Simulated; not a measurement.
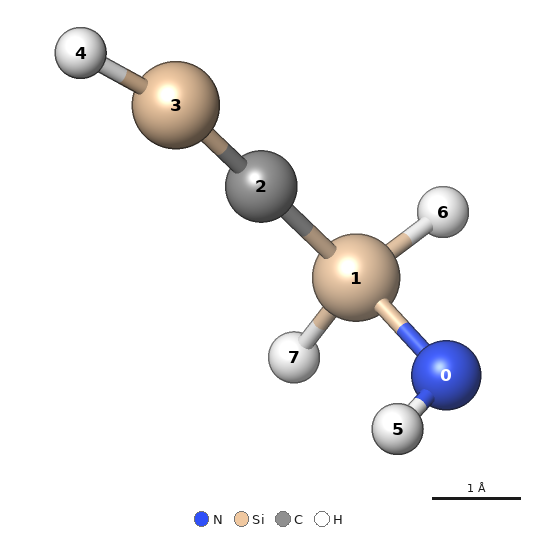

Starting geometry of the run. Atoms are numbered from 0, in the order of the input.

The calculation was set up as follows.

```yaml
crystal:
  periodic: [false, false, false]
  atoms:
    - {symbol: N, position_ang: [-1.119921, 0.944283, -0.171348]}
    - {symbol: Si, position_ang: [-0.122834, -0.364042, 0.493807]}
    - {symbol: C, position_ang: [1.421051, -0.710394, -0.324792]}
    - {symbol: Si, position_ang: [2.832708, -0.974050, -1.135558]}
    - {symbol: H, position_ang: [3.885156, -1.488124, -1.938352]}
    - {symbol: H, position_ang: [-1.345840, 0.764610, -1.143798]}
    - {symbol: H, position_ang: [0.026228, 0.044857, 1.936096]}
    - {symbol: H, position_ang: [-1.079853, -1.527261, 0.510688]}
basis:
  gaussian: {orbitals: def2-SVPD}
total_charge: -1
hamiltonian: {xc: pbe, dispersion: d4}
relax: {f_tol: 0.03, max_steps: 250}
```

It was started with:

```sh
dft run in.yaml --threads 2 --pin off --events-out ev --progress --plain --max-ram 4352MiB
```

Output (its end):

```
mean field -18327.54700157 eV, -673.5249294502 hartree, gradient 2.4e-5 eV, S^2 0.000000; 1 other end points of the search recorded, 0 dependent functions left out
the calculation of the forces begins
reference -18327.54704949 eV, -673.5249312111 hartree; 23, 23 occupied and 97, 97 virtual orbitals, 1056 factors
Total energy: -18327.78522769 eV, -673.5336840985 hartree
Atom 0 at     0.154230     0.479433    -0.557725 Å, force     0.020677    -0.008691    -0.006821 eV/Å
Atom 1 at    -0.181507    -0.566412     0.877654 Å, force    -0.028996    -0.004439    -0.015516 eV/Å
Atom 2 at     1.204191    -0.517171    -0.308633 Å, force     0.006743     0.020009     0.001555 eV/Å
Atom 3 at     2.672513    -1.300175    -0.968556 Å, force     0.008077    -0.005743     0.008658 eV/Å
Atom 4 at     2.705823    -0.432258    -2.288524 Å, force    -0.006237    -0.001440    -0.002633 eV/Å
Atom 5 at    -0.361012     0.341936    -1.440787 Å, force    -0.017066    -0.001746     0.004463 eV/Å
Atom 6 at    -0.354693     0.211018     2.162899 Å, force     0.008383    -0.004115     0.012355 eV/Å
Atom 7 at    -1.342850    -1.526494     0.750416 Å, force     0.008418     0.006164    -0.002061 eV/Å
Dipole moment:    -0.957059     0.195202     0.312972 e Å
```

Cost: the run behind this (8 atoms in its input) took 54 s of wall time on 2 threads of Arm Neoverse V2. The host was shared, and the program was a development build.
